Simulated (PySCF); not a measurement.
# C5H7NOSe: what the fields show

The calculation's input:

```
{"job": {"kind": "uv", "xc": "CAM-B3LYP", "basis": "def2-SVPD", "nstates": 8, "ntriplets": 3}, "charge": 0, "multiplicity": 1}
C      0.331646     1.595626    -0.768131
C      0.713378     0.310639    -0.117175
N      2.021670    -0.056109    -0.129097
C      2.266809    -1.170958     0.436349
Se     0.764357    -2.056656     1.151191
C     -0.154354    -0.553910     0.493938
C     -1.639829    -0.391159     0.633069
O     -2.290293    -0.154941    -0.592729
H     -0.657570     1.911550    -0.452319
H      0.326448     1.473019    -1.850640
H      1.067217     2.356578    -0.518889
H      3.256794    -1.583960     0.510095
H     -2.057332    -1.280009     1.130462
H     -1.867753     0.483161     1.252009
H     -2.085602    -0.874881    -1.200045
```

Run with:

```sh
OMP_NUM_THREADS=1 python probes_run.py task.json out
```

Geometry: GFN2-xTB.

These are results of CAM-B3LYP/def2-SVPD, SCF density, gas phase (PySCF 2.14.0), not measurements.

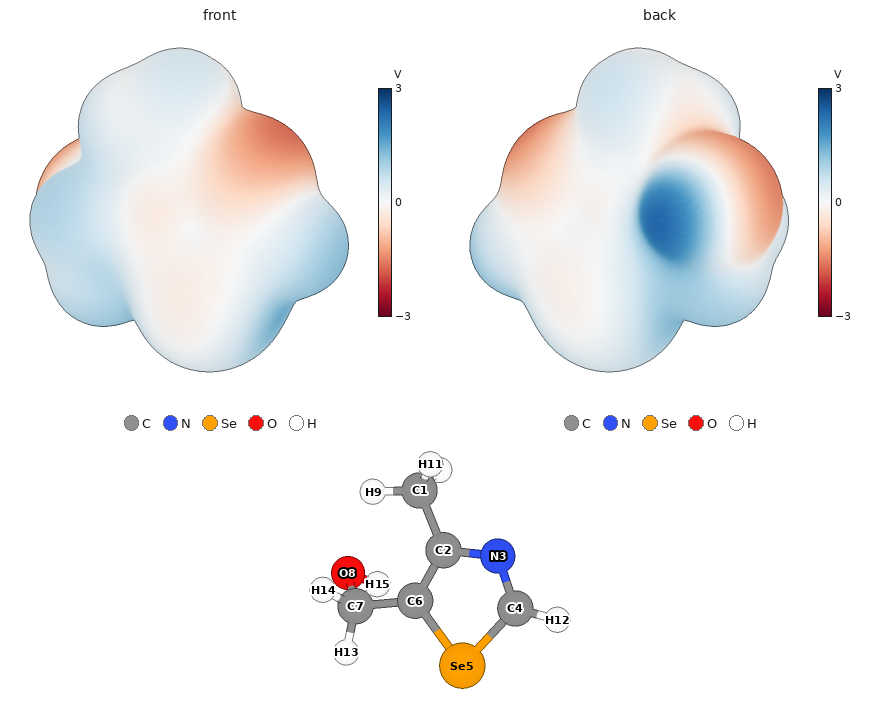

Figure 1. The electrostatic potential painted on the density surface at 0.002 e/bohr³, seen from the front and from behind; red is negative and blue positive. The bare structure is drawn below in the same view.

Describe the electrostatic potential map.

Answer. The most negative region (about −1.6 V) lies over N3, the most positive (about +2.3 V) over H15. N3 is a likely acceptor of a hydrogen bond.

How polar is the molecule by this calculation?

Answer. Its dipole moment is 1.72 D.

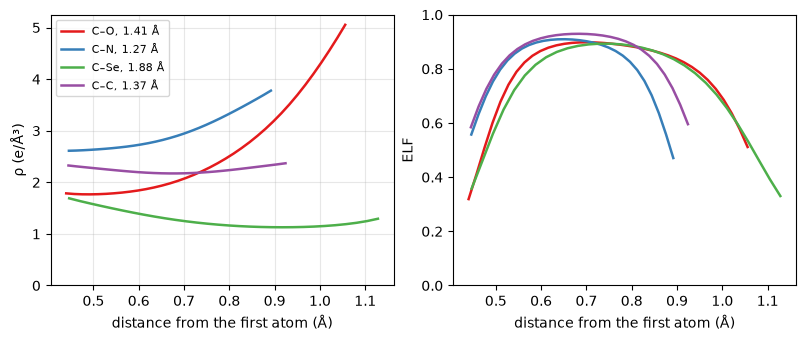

Figure 2. Electron density and electron localisation function along straight lines between neighbouring atoms. The curves leave out the atomic cores.

What kind of bonding do the profiles show?

Answer. C–O (1.41 Å): ρ at the midpoint is about 2.1 e/Å³, with its minimum of 1.8 e/Å³ about 0.5 Å from C; the ELF peaks at about 0.90 between the atoms (a polar covalent bond).
C–N (1.27 Å): the density is about 2.8 e/Å³ at the midpoint; the ELF peaks at about 0.90 between the atoms, as expected for localised, covalent bonding.
C–Se (1.88 Å): ρ at the midpoint is about 1.1 e/Å³; the ELF peaks at about 0.90 between the atoms, as expected for localised, covalent bonding.
C–C (1.37 Å): ρ is about 2.2 e/Å³ halfway; the ELF peaks at about 0.95 between the atoms: a covalent bond.

Timing: the TDDFT CAM-B3LYP/def2-SVPD run behind this (15 atoms in its input) needed 81 s of wall time on one thread of Arm Neoverse V1, with a peak memory of 1.1 GiB. The host was shared with other jobs.
